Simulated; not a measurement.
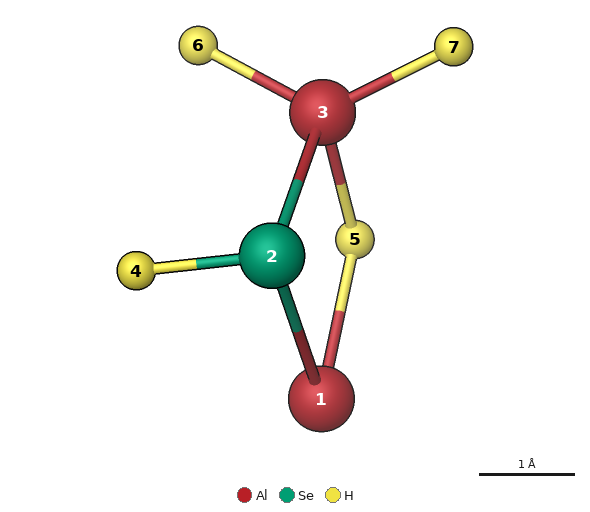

Atoms carry their numbers in the input. The computed structure is the end point of a PBE0-D4/def2-TZVP optimisation. No frequency run is at hand to confirm it as a minimum.

Give these bond angles: Se2–Al1–H5, Al1–Se2–Al3, Al1–Se2–H4, Al3–Se2–H4, Se2–Al3–H5, Se2–Al3–H6, Se2–Al3–H7, H5–Al3–H6, H5–Al3–H7, H6–Al3–H7, Al1–H5–Al3.

| angle | degrees |
| --- | --- |
| Se2–Al1–H5 | 81.5 |
| Al1–Se2–Al3 | 71.8 |
| Al1–Se2–H4 | 87.6 |
| Al3–Se2–H4 | 96.5 |
| Se2–Al3–H5 | 91.0 |
| Se2–Al3–H6 | 110.9 |
| Se2–Al3–H7 | 106.3 |
| H5–Al3–H6 | 107.9 |
| H5–Al3–H7 | 107.6 |
| H6–Al3–H7 | 127.1 |
| Al1–H5–Al3 | 115.4 |

The PBE0-D4/def2-TZVP run behind this (7 atoms in its input) took 50 s of wall time on 2 threads of Arm Neoverse V1. The host was shared, and the program was a development build.
